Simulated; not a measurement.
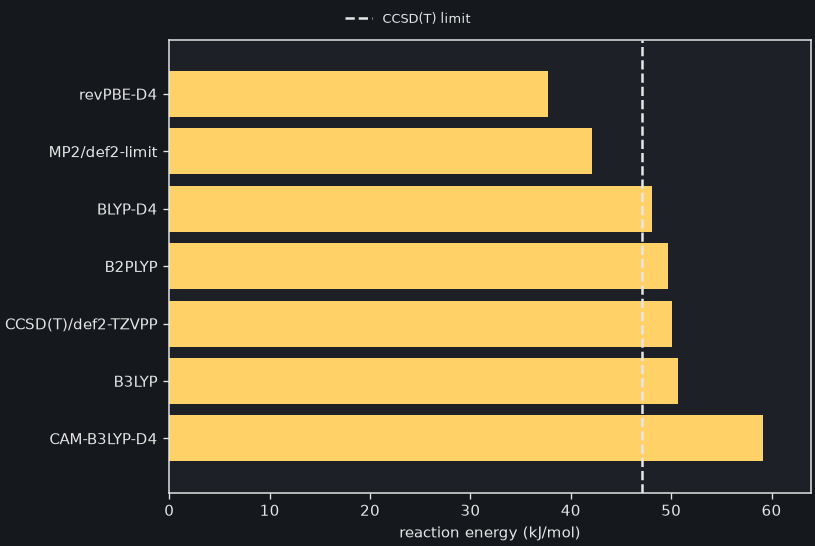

Electronic reaction energy of CH₅B₂ClO₂ (BC(O)OBCl) + HBr (Br) → BHBrCl (ClBBr) + CH₅BO₂ (BC(O)O) (SMILES in brackets) at several levels (functionals in def2-TZVPP unless a basis is named), isolated molecules at PBE0-D4 triple-zeta geometries, minima by their frequencies, no zero-point or thermal terms. The line is frozen-core CCSD(T) at the basis limit (MP2 extrapolated from triple and quadruple zeta, plus CCSD(T) less MP2 in a smaller set). B2PLYP holds a correlation term that converges slowly with the basis, so part of the distance to the limit is basis error. No dispersion term is added to B2PLYP and B3LYP. The distance of CCSD(T)/def2-TZVPP to the limit includes basis error.

Q: Which level comes closest to the line (CCSD(T) limit), and which misses most?

A: Closest BLYP-D4 (48.0 kJ/mol), against 47.1 kJ/mol; farthest CAM-B3LYP-D4 (59.2 kJ/mol).

Q: Give the values.

A:
| level | kJ/mol | less CCSD(T) limit |
| --- | --- | --- |
| revPBE-D4 | 37.7 | −9.3 |
| MP2/def2-limit | 42.1 | −4.9 |
| BLYP-D4 | 48.0 | 1.0 |
| B2PLYP | 49.7 | 2.6 |
| CCSD(T)/def2-TZVPP | 50.1 | 3.0 |
| B3LYP | 50.7 | 3.6 |
| CAM-B3LYP-D4 | 59.2 | 12.1 |
| CCSD(T) limit | 47.1 | 0.0 |

Caveats: no scalar relativity up to krypton; outer-core shells are correlated without core-valence functions, which makes the correlated values less sure; one conformer of each flexible molecule.
